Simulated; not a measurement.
# MgH2ClO: a changed input and its effect

System: MgH2ClO, charge +1.
Method of run A: RKS PBE-D4/def2-TZVPP.

The geometry comes from this level: PBE0-D4/def2-TZVP. Text and figures count atoms from 1; the logs count them from 0 in places.

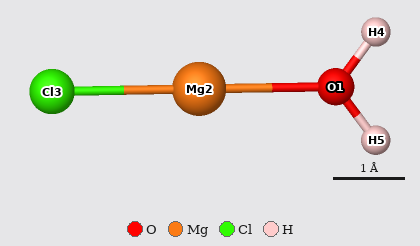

**Figure 1.** The structure as given in the input (ball-and-stick view, seen at a tilt; atoms are numbered from 1 in the order of the input). Sticks mark near contacts. Bond lengths as drawn: Cl–Mg 2.12 Å, H–O 0.97 Å and Mg–O 1.97 Å.

Input file, run A:
```yaml
crystal:
  periodic: [false, false, false]
  atoms:
    - {symbol: O, position_ang: [-0.665086, 0.575887, -0.436004]}
    - {symbol: Mg, position_ang: [0.674372, -0.575067, 0.443030]}
    - {symbol: Cl, position_ang: [2.107589, -1.825932, 1.381174]}
    - {symbol: H, position_ang: [-1.357611, 1.094079, -0.001337]}
    - {symbol: H, position_ang: [-0.759263, 0.731034, -1.386863]}
basis:
  gaussian: {orbitals: def2-TZVPP}
total_charge: 1
hamiltonian: {xc: pbe, dispersion: d4}
```

Launched with:
```bash
dft run in.yaml --threads 2 --pin off --events-out ev --progress --plain --max-ram 4352MiB
```

Hardware: 2 threads of Arm Neoverse V2, 95 GiB of memory available, shared host.

Output (run A):
```
Functional definition: PBE
  parameter kappa = 0.804
  parameter beta = 0.06672455060314922
  exchange = pbe_x(kappa = kappa, mu = beta*pi^2/3)
  correlation = pbe_c(beta = beta)
851 factors; their error is unknown
mean field evaluation 1: about -20016.3468 eV, gradient 1.0e2 eV
mean field evaluation 2: about -19957.5983 eV, gradient 1.8e2 eV
mean field evaluation 4: about -20032.3240 eV, gradient 1.8e1 eV
mean field evaluation 8: about -20033.0494 eV, gradient 1.9e-1 eV
mean field -20033.04947692 eV, -736.2009893881 hartree, gradient 1.5e-5 eV, S^2 0.000000; 0 other end points of the search recorded, 0 dependent functions left out
reference -20033.04951666 eV, -736.2009908485 hartree; 19, 19 occupied and 114, 114 virtual orbitals, 851 factors
Total energy: -20033.09815492 eV, -736.2027782716 hartree
```

For run B the input was changed thus:
```diff
-    - {symbol: O, position_ang: [-0.665086, 0.575887, -0.436004]}
-    - {symbol: Mg, position_ang: [0.674372, -0.575067, 0.443030]}
-    - {symbol: Cl, position_ang: [2.107589, -1.825932, 1.381174]}
-    - {symbol: H, position_ang: [-1.357611, 1.094079, -0.001337]}
-    - {symbol: H, position_ang: [-0.759263, 0.731034, -1.386863]}
+    - {symbol: O, position_ang: [-0.942557, 0.804783, -0.615659]}
+    - {symbol: Mg, position_ang: [2.522535, -2.168883, 1.651245]}
+    - {symbol: Cl, position_ang: [1.096024, -0.932383, 0.714899]}
+    - {symbol: H, position_ang: [-1.630645, 1.325764, -0.194552]}
+    - {symbol: H, position_ang: [-1.045356, 0.970720, -1.555932]}
```

What does this change do to the results?

With the same method and basis, run B lies 46.2 kcal/mol higher.

Output (run B):
```
Functional definition: PBE
  parameter kappa = 0.804
  parameter beta = 0.06672455060314922
  exchange = pbe_x(kappa = kappa, mu = beta*pi^2/3)
  correlation = pbe_c(beta = beta)
851 factors; their error is unknown
mean field evaluation 1: about -20011.0648 eV, gradient 1.1e2 eV
mean field evaluation 2: about -19742.8464 eV, gradient 2.4e2 eV
mean field evaluation 4: about -20029.8072 eV, gradient 2.5e1 eV
mean field evaluation 8: about -19992.6146 eV, gradient 7.1e1 eV
mean field evaluation 16: about -20031.0344 eV, gradient 1.9e-1 eV
mean field evaluation 32: about -20031.0331 eV, gradient 1.9e-3 eV
mean field -20031.03456927 eV, -736.1269428978 hartree, gradient 2.1e-5 eV, S^2 0.000000; 2 other end points of the search recorded, 0 dependent functions left out
reference -20031.03462078 eV, -736.1269447907 hartree; 19, 19 occupied and 114, 114 virtual orbitals, 851 factors
Total energy: -20031.09381550 eV, -736.1291201566 hartree
```

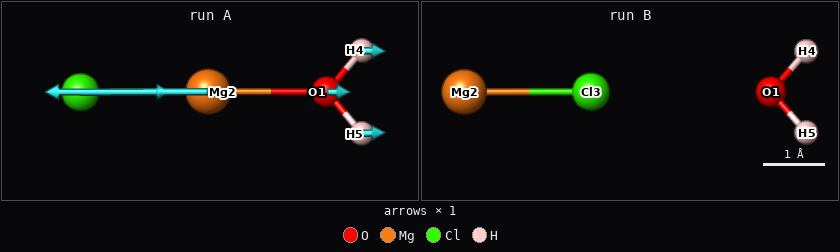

**Figure 2.** The two input geometries at one scale (ball-and-stick view, seen at a tilt). The teal arrows on the first give the shifts of the atoms after the best rigid fit, at true length. Mg2 moves most after the best rigid fit: 2.72 Å. Largest moves by element: Mg 2.72 Å, Cl 1.51 Å, H 0.41 Å, O 0.40 Å. Among the contacts that change: O1–Mg2 1.973 → 5.098 Å, Mg2–Cl3 2.121 → 2.107 Å, O1–H4 0.968 → 0.960 Å.

The two runs side by side:

| quantity | run A | run B |
| --- | --- | --- |
| outcome | converged | converged |
| total energy (hartree) | −736.202778 | −736.129120 |
| basis functions | 133 | 133 |
| wall time (shared host) | 0.95 s | 2.6 s |
